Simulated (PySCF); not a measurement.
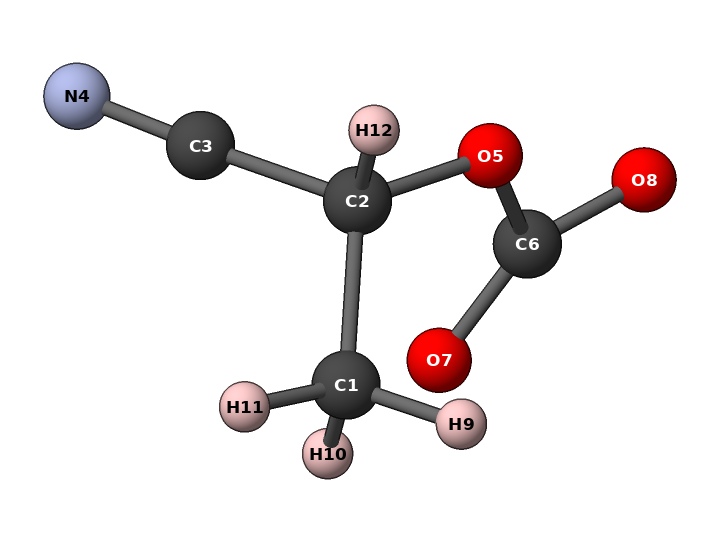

The questions are on isotropic NMR shieldings of the H atoms. State: charge −1, singlet. Geometry: an image of a reaction path computed with GFN2-xTB, not a minimum. Properties computed with GIAO PBE0/pcSseg-1 NMR shielding, non-relativistic, gas phase (PySCF 2.14.0).

Q: Which H atom is the most shielded (lowest chemical shift)?

A: H11 (31.34 ppm).

Q: Which H atom is the least shielded (highest chemical shift)?

A: H10 (27.02 ppm).

Q: How wide is the range of H shifts?

A: 4.32 ppm.

List the isotropic NMR shieldings of the H atoms.

```csv
atom,σ (ppm)
H9,30.87
H10,27.02
H11,31.34
H12,27.19
```

Time and hardware: the PBE0/pcSseg-1 NMR shielding run behind this (12 atoms in its input) took 13 s (wall time) on one thread of Arm Neoverse V2, with a peak memory of 0.74 GiB. The host was shared with other jobs, which can slow a run.
